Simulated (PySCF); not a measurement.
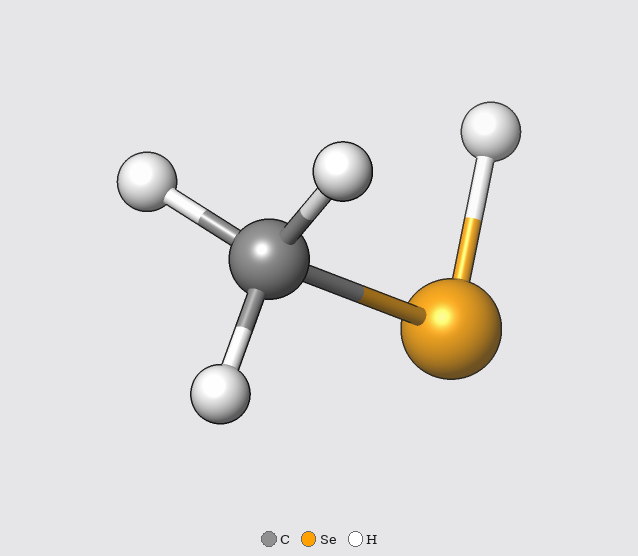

The geometry was computed by an optimisation with GFN2-xTB. No frequency run is at hand to confirm it as a minimum. Method: PBE0/def2-SVPD, gas phase (PySCF 2.14.0). Excitations: vertical, linear response.

> Give the LUMO energy (Kohn–Sham orbital) at this level.

−0.12 eV.

> Estimate the HOMO energy (Kohn–Sham orbital).

−6.51 eV.

> What is the mean static polarisability?

43.0 bohr³.

> Give the dipole moment at this level.

1.46 D.

The geometry is semi-empirical. Around Se such bond lengths and angles can be off by a tenth of an ångström or more and by several degrees, and values that hang on the shape move with them.

Timing: the TDDFT PBE0/def2-SVPD run behind this (6 atoms in its input) needed 3.5 s of wall time on one thread (processor not recorded).
